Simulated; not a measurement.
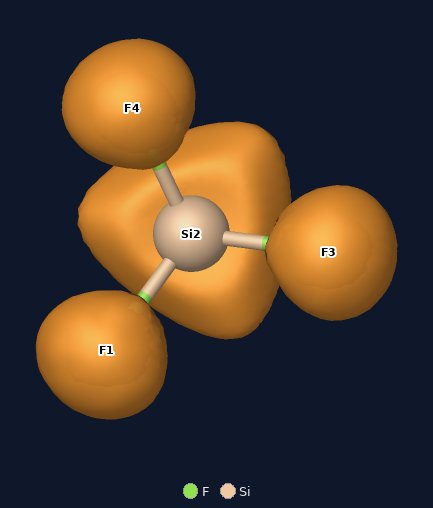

*F$_{3}$Si (SMILES F[Si](F)F) (doublet). Isosurface of the electron localisation function at 0.8 (orange), seen across its widest extent. Only the valence region is drawn (cores and ρ < 0.01 e/Å³ removed).*

The calculation used an electronic-structure code, UKS r2SCAN-D4/6-31G*.

```xyz
4

F     0.7930   -0.5122    1.1632
Si   -0.2862    0.2156    0.2371
F    -1.0042   -0.9014   -0.6511
F     0.4974    1.1981   -0.7492
```

**Where are the electrons localised?**

At this value the surface marks out one lobe on Si, pointing away from the bonds (non-bonding electrons) and three regions wrapped around F (its lone pairs, merged into a ring or cap).

Values along some short contacts:
Si–F (1.60 Å): the ELF peaks at about 0.80 in the valence shell of F, 0.6 Å from its nucleus, and is about 0.45 at the midpoint.

Run time: the r2SCAN-D4/6-31G* relaxation behind this (4 atoms in its input) took 9.8 s of wall time on one thread of AMD EPYC 9R45 (Zen 5), with a peak memory of 0.17 GiB. The host was shared, and the program was a development build.
